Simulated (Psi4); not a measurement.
# M06-L/def2-TZVPP (core potential) run of TlCl (SMILES [Cl][Tl])

Aim: the vertical ionisation energy of TlCl at M06-L/def2-TZVPP (core potential), from 2 runs. 

Program for the calculation: Psi4 1.11.

1 further run of the same task is left out (it didn't finish).

## (1) Starting point

The species is TlCl (2 atoms), meant as a singlet with charge 0. As SMILES, `[Cl][Tl]`. The bond length is the measured one.

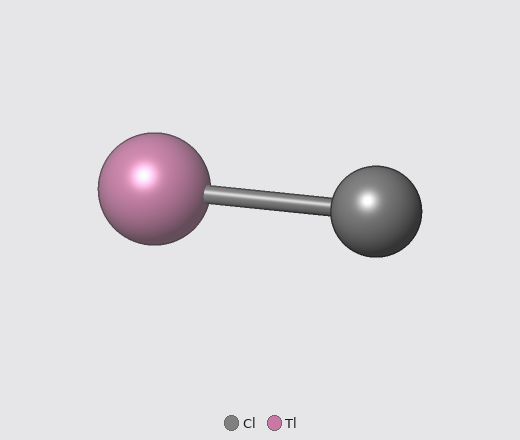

Viewed from a chosen angle; chlorine grey, thallium pink.

## (2) The energy at M06-L/def2-TZVPP (core potential)

Input file cltl.inp:

```
memory 1600 mb

molecule {
  Cl     0.000000     0.000000     0.000000
  Tl     0.000000     0.000000     2.484826
  symmetry c1
  no_reorient
  no_com
}

set puream true
set e_convergence 1e-09
set d_convergence 1e-08
set scf_type pk
set dft_radial_points 99
set dft_spherical_points 590

energy_value = energy("m06-l/def2-TZVPP")
print_variables()
```

The run is started by

```console
$ psi4 -n 1 cltl.inp cltl.out
```

cltl.out, cut to the lines that bear on the results:

```text
[...]
    !!!  WARNING: ECP capability is in beta. Please check occupations closely.  !!!
[...]
  Running in c1 symmetry.
[...]
  Nuclear repulsion =   76.027965020162384
[...]
  Multiplicity = 1
[...]
  Nalpha       = 19
  Nbeta        = 19
[...]
    Number of basis functions: 92
[...]
   @RKS iter   1:  -632.76399869100953   -7.93753e-01   6.39024e-03 DIIS/ADIIS
[...]
   @RKS iter  13:  -632.91590655743437   -5.68434e-13   1.28336e-09 DIIS
[...]
    Orbital Energies [Eh]
    ---------------------
    Doubly Occupied:
       1A   -101.106916     2A     -9.337241     3A     -7.040725
       4A     -7.038575     5A     -7.038575     6A     -4.927931
       7A     -2.927846     8A     -2.927846     9A     -2.920242
      10A     -0.720477    11A     -0.611595    12A     -0.611595
      13A     -0.605369    14A     -0.605369    15A     -0.598479
      16A     -0.375043    17A     -0.250270    18A     -0.250270
      19A     -0.240370
[...]
  @RKS Final Energy:  -632.91590655743437
   => Energetics <=
    Nuclear Repulsion Energy =             76.0279650201623838
    One-Electron Energy =               -1090.1251165843648323
    Two-Electron Energy =                 424.5781901543091408
    DFT Exchange-Correlation Energy =     -43.3969451475410608
    Empirical Dispersion Energy =           0.0000000000000000
    VV10 Nonlocal Energy =                  0.0000000000000000
    Total Energy =                       -632.9159065574343686
[...]
 Multipole Moments:
 ------------------------------------------------------------------------------------
     Multipole            Electronic (a.u.)      Nuclear  (a.u.)        Total (a.u.)
 ------------------------------------------------------------------------------------
 L = 1.  Multiply by 2.5417464519 to convert [e a0] to [Debye]
 Dipole X            :         -0.0000001            0.0000000           -0.0000001
 Dipole Y            :          0.0000000            0.0000000            0.0000000
 Dipole Z            :        -96.8739314           98.6084528            1.7345214
 Magnitude           :                                                    1.7345214
[...]
```

Run time: 13 s. Hardware: 1 thread of Intel Xeon Platinum 8259CL at 2.50GHz (Skylake/Cascade Lake), shared host; peak memory 0.92 GiB.

## (3) The doublet cation: energy and gradient at UM06-L/def2-TZVPP (core potential)

Input file job.py:

```python
import psi4

psi4.set_memory(1600000000)
psi4.set_num_threads(1)
psi4.core.set_output_file('cltl.out', False)

molecule = psi4.geometry("""
1 2
Cl     0.000000     0.000000     0.000000
Tl     0.000000     0.000000     2.484826
symmetry c1
""")

options = {'reference': 'uks', 'puream': True, 'e_convergence': 1e-09, 'd_convergence': 1e-08, 'scf_type': 'pk', 'dft_radial_points': 99, 'dft_spherical_points': 590, 'maxiter': 100}
psi4.set_options(options)

E, wfn = psi4.gradient("m06-l/def2-TZVPP", molecule=molecule, return_wfn=True)
print('gradient / Eh bohr^-1')
print(E.np.round(6))
print(f'energy = {wfn.energy():.10f} Eh')
for k, v in sorted(psi4.core.scalar_variables().items()):
    print(f'{k:45s} {v:18.10f}')
```

The run is started by

```console
$ python job.py
```

cltl.out, cut to the lines that bear on the results:

```text
[...]
    !!!  WARNING: ECP capability is in beta. Please check occupations closely.  !!!
[...]
  Running in c1 symmetry.
[...]
  Nuclear repulsion =   76.027965020162384
[...]
  Multiplicity = 2
[...]
  Nalpha       = 19
  Nbeta        = 18
[...]
    Number of basis functions: 92
[...]
   @UKS iter   1:  -632.42928110000435   -5.22417e-01   5.46576e-03 DIIS/ADIIS
[...]
   @UKS iter  17:  -632.56139473178700   -5.68434e-13   8.43337e-10 DIIS
[...]
   @S^2 Observed:                7.552639825E-01
[...]
  @UKS Final Energy:  -632.56139473178700
   => Energetics <=
    Nuclear Repulsion Energy =             76.0279650201623838
    One-Electron Energy =               -1079.8075579965441193
    Two-Electron Energy =                 414.3393511690270543
    DFT Exchange-Correlation Energy =     -43.1211529244322662
    Empirical Dispersion Energy =           0.0000000000000000
    VV10 Nonlocal Energy =                  0.0000000000000000
    Total Energy =                       -632.5613947317870043
[...]
 Multipole Moments:
 ------------------------------------------------------------------------------------
     Multipole            Electronic (a.u.)      Nuclear  (a.u.)        Total (a.u.)
 ------------------------------------------------------------------------------------
 L = 1.  Multiply by 2.5417464519 to convert [e a0] to [Debye]
 Dipole X            :          0.0000000            0.0000000            0.0000000
 Dipole Y            :         -0.0000000            0.0000000           -0.0000000
 Dipole Z            :         54.3751759          -53.8212269            0.5539490
 Magnitude           :                                                    0.5539490
[...]
  -Total Gradient:
     Atom            X                  Y                   Z
    ------   -----------------  -----------------  -----------------
       1       -0.000000000135     0.000000000593     0.006001949377
       2        0.000000000131    -0.000000000542    -0.006065219709
[...]
```

The script printed:

```text
gradient / Eh bohr^-1
[[-0.        0.        0.006002]
 [ 0.       -0.       -0.006065]]
energy = -632.5613947318 Eh
CURRENT ENERGY                                   -632.5613947318
CURRENT REFERENCE ENERGY                         -632.5613947318
DD SOLVATION ENERGY                                 0.0000000000
DFT FUNCTIONAL TOTAL ENERGY                      -632.5613947318
DFT TOTAL ENERGY                                 -632.5613947318
DFT VV10 ENERGY                                     0.0000000000
DFT XC ENERGY                                     -43.1211529244
GRID ELECTRONS ALPHA                               19.0000002428
GRID ELECTRONS BETA                                18.0000002605
GRID ELECTRONS TOTAL                               37.0000005033
NUCLEAR REPULSION ENERGY                           76.0279650202
ONE-ELECTRON ENERGY                             -1079.8075579965
PCM POLARIZATION ENERGY                             0.0000000000
PE ENERGY                                           0.0000000000
SCF ITERATION ENERGY                             -632.5613947318
SCF ITERATIONS                                     17.0000000000
SCF TOTAL ENERGY                                 -632.5613947318
TWO-ELECTRON ENERGY                               414.3393511690
XC GRID RADIAL POINTS                              99.0000000000
XC GRID SPHERICAL POINTS                          590.0000000000
XC GRID TOTAL POINTS                           108977.0000000000
```

It took 31 s on 1 thread of Intel Xeon Platinum 8259CL at 2.50GHz (Skylake/Cascade Lake), shared host; peak memory 0.92 GiB.

## (4) Results

Level: M06-L/def2-TZVPP (core potential).

| quantity | value |
| --- | --- |
| singlet TlCl: total energy | -632.91591 Eh |
| singlet TlCl: dipole moment | 4.41 D |
| singlet TlCl: HOMO energy | -6.54 eV |
| singlet TlCl: LUMO energy | -1.97 eV |
| singlet TlCl: HOMO–LUMO gap | 4.57 eV |
| doublet cation: total energy | -632.56139 Eh |
| doublet cation: HOMO energy (highest over α and β) | -13.58 eV |
| doublet cation: LUMO energy (lowest over α and β) | -12.71 eV |
| doublet cation: ⟨S²⟩ | 0.755 |
| doublet cation: largest force on an atom | 0.312 eV/Å |
| vertical ionisation energy (to the doublet cation) | 9.647 eV |

What this shows: The vertical ionisation energy comes to 9.65 eV (222 kcal/mol). −ε(HOMO) before ionisation, 6.54 eV, is 3.11 eV below this ionisation energy.
